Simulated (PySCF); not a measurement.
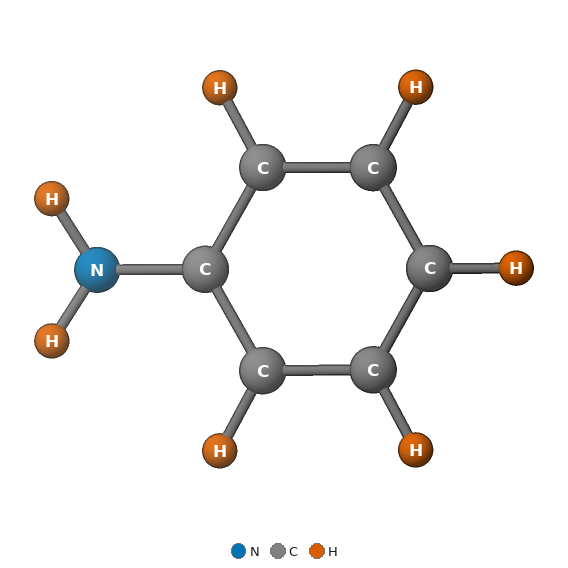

A ball-and-stick model of a molecule. Every bond is drawn as one stick, whatever its order.

**Which formula does it have?**

C₆H₇N, 14 atoms: 6 carbon, 7 hydrogen and 1 nitrogen.

**How many bonds of each kind are drawn?**

6 C–C, 5 C–H, 2 N–H, 1 C–N.

**Describe its rings.**

Independent rings (smallest set): 1 of 6 members, 1 of them aromatic.

**How many sets of symmetry-equivalent atoms are there?**

9: 1 N, 1 C, 2 C, 2 C, 1 C, 2 H, 2 H, 2 H, 1 H.

**Write the SMILES.**

Nc1ccccc1

The parts below concern this one geometry. Atoms keep their numbers from picture to picture. The computed structure is the end point of a PBE0-D3(BJ)/def2-SVP optimisation. No frequency run is at hand to confirm it as a minimum.

**Geometry**

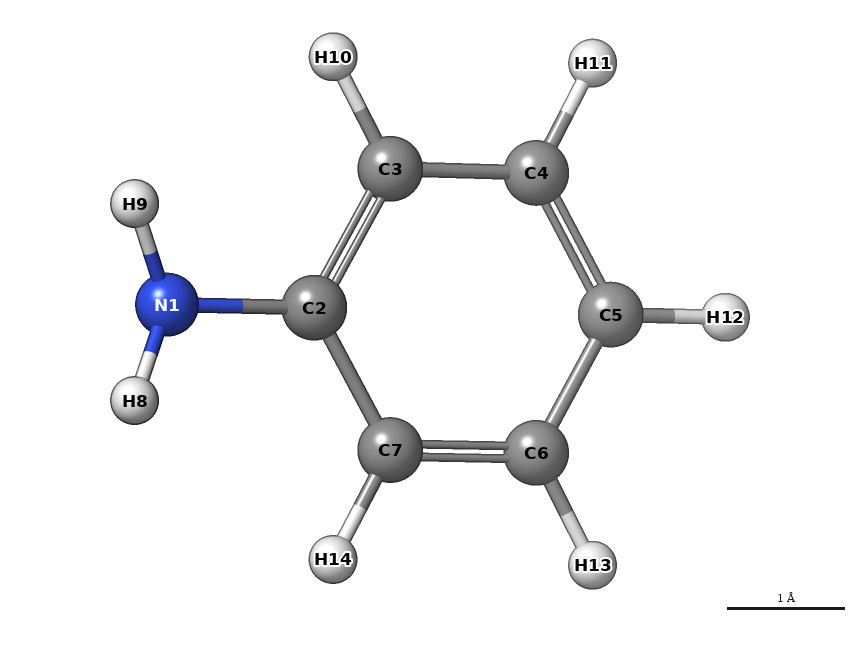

The atoms are numbered. No frequency run is at hand to confirm it as a minimum.

Which atoms are bonded, and how long are the bonds?

```tsv
bond	length (Å)	order
N1–C2	1.381	single
N1–H8	1.011	single
N1–H9	1.011	single
C2–C3	1.406	aromatic
C2–C7	1.406	aromatic
C3–C4	1.391	aromatic
C3–H10	1.094	single
C4–C5	1.395	aromatic
C4–H11	1.093	single
C5–C6	1.395	aromatic
C5–H12	1.092	single
C6–C7	1.391	aromatic
C6–H13	1.093	single
C7–H14	1.094	single
```

**Ring current**

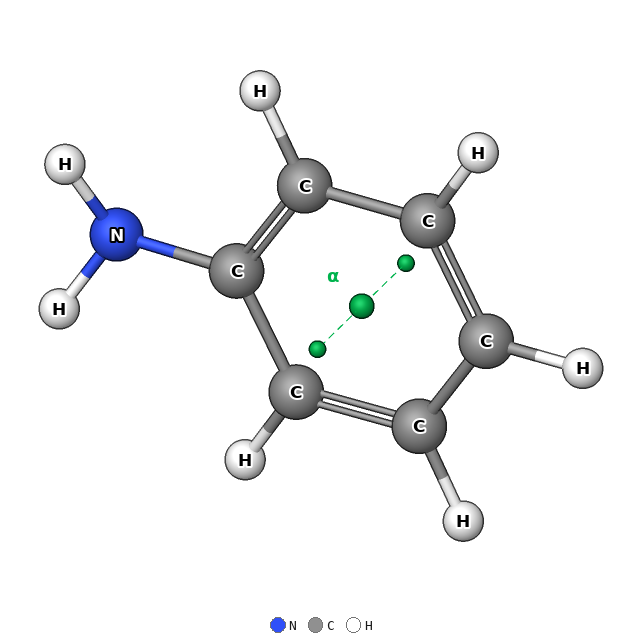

The small points mark where nucleus-independent chemical shifts (NICS) were computed: at the centre of each lettered ring and 1 Å above and below it. No frequency run is at hand to confirm it as a minimum. Properties computed with GIAO PBE0/6-31G* NMR shielding, non-relativistic, gas phase (PySCF 2.14.0).

Give NICS(0), NICS(1) and the out-of-plane component NICS(1)zz for each ring (means of the two sides).

```tsv
ring	members	NICS(0)	NICS(1)	NICS(1)zz
α	C6	−9.6	−10.3	−25.3
```

Values in ppm.

**What do the values say about the ring currents?**

Ring α: diatropic, as in an aromatic ring. NICS is one index among several.

**NMR shielding**

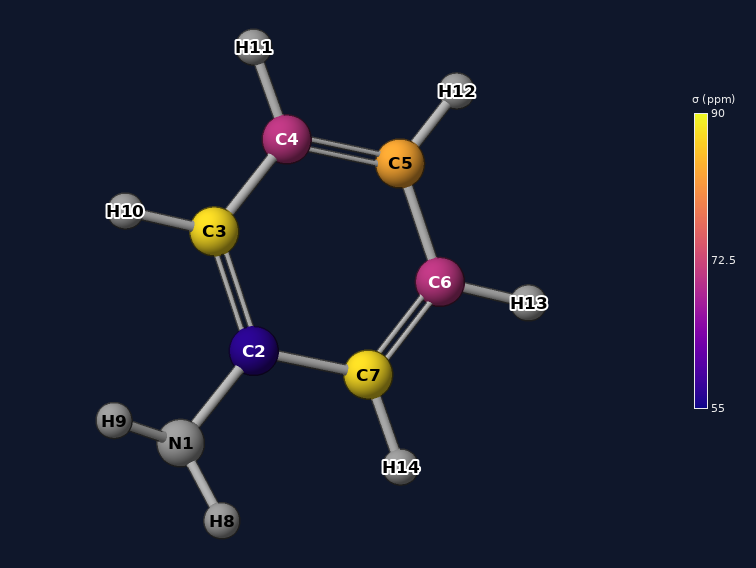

Atoms are coloured by their isotropic NMR shieldings (C only, the others grey). No frequency run is at hand to confirm it as a minimum. Method: GIAO PBE0/6-31G* NMR shielding, non-relativistic, gas phase (PySCF 2.14.0).

Give the isotropic NMR shieldings of the C atoms atom by atom.

```tsv
atom	σ (ppm)
C2	56.8
C3	87.6
C4	70.8
C5	83.2
C6	70.8
C7	87.6
```

**Quadrupole coupling**

No frequency run is at hand to confirm it as a minimum. Electric field gradients from the ground-state density, PBE0/6-31G (PySCF 2.14.0), non-relativistic apart from any core potentials.

Give the largest field-gradient component, the quadrupole coupling constant and the asymmetry for 14N at N1 (Q = 20.44 mb).

| atom | V_zz (a.u.) | e²qQ/h (MHz) | η |
| --- | --- | --- | --- |
| N1 | −1.074 | −5.16 | 0.09 |

Wall-clock times with 14 atoms in the input: PBE0/6-31G NMR shielding, 7.1 s; PBE0/6-31G* NMR shielding, 10 s; PBE0-D3(BJ)/def2-SVP geometry optimisation, 32 s. They ran on one thread (processor not recorded). This isn't a like-for-like benchmark.
